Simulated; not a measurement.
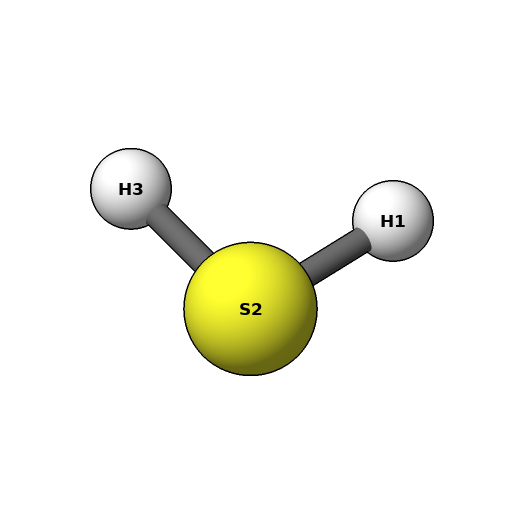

The questions are on Mulliken charges. Computed geometry: PBE0-D4/def2-TZVP optimisation. Level of theory: RKS PBE0-D4/def2-TZVP.

List the Mulliken charges.

| atom | value (e) |
| --- | --- |
| H1 | 0.17 |
| S2 | −0.35 |
| H3 | 0.17 |

Mulliken values depend strongly on the basis set and can even reverse the polarity of a bond.

The PBE0-D4/def2-TZVP vibrational analysis behind this (3 atoms in its input) took 0.55 s of wall time on 8 threads of Arm Neoverse V2. The host was shared, so the time is rough. The program was a development build.
